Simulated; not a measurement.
# Stretching a chain: zigzag Nb chain

Runs of a zigzag Nb chain, by PBE; each point is a run of its own.

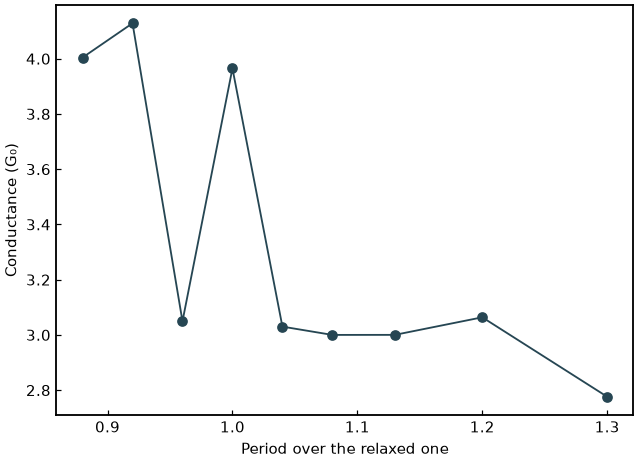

At the relaxed period the conductance is 3.97 G₀; squeezed to 0.88 of it the chain has 4.00 and drawn out to 1.30 it has 2.78. The atoms stay evenly spaced along the axis here, where a real chain might bend, pair up or break. The values count the open channels of a perfect chain, without contacts. Thermal smearing keeps some of them from being whole numbers.

| Period over the relaxed one | Conductance (G₀) |
| --- | --- |
| 0.88 | 4.00 |
| 0.92 | 4.13 |
| 0.96 | 3.05 |
| 1 | 3.97 |
| 1.04 | 3.03 |
| 1.08 | 3.00 |
| 1.13 | 3.00 |
| 1.2 | 3.06 |
| 1.3 | 2.78 |

Unless a measurement is named, the values are calculated.

Measured cost of this study's runs, whether or not they are used above (SCF and transmission, PBE, spin-polarised, Nb, 2 atoms, cutoff 420 eV), all on 4 threads of Arm Neoverse V1, shared host:

| k-mesh | wall time |
| --- | --- |
| 1×1×33 | 1.8 min |
| 1×1×31 | 1.8 min |
| 1×1×30 | 1.8 min |
| 1×1×29 | 80 s |
| 1×1×28 | 79 s |
| 1×1×27 | 89 s |
| 1×1×26 | 81 s |
| 1×1×24 | 1.8 min |
| 1×1×22 | 69 s |
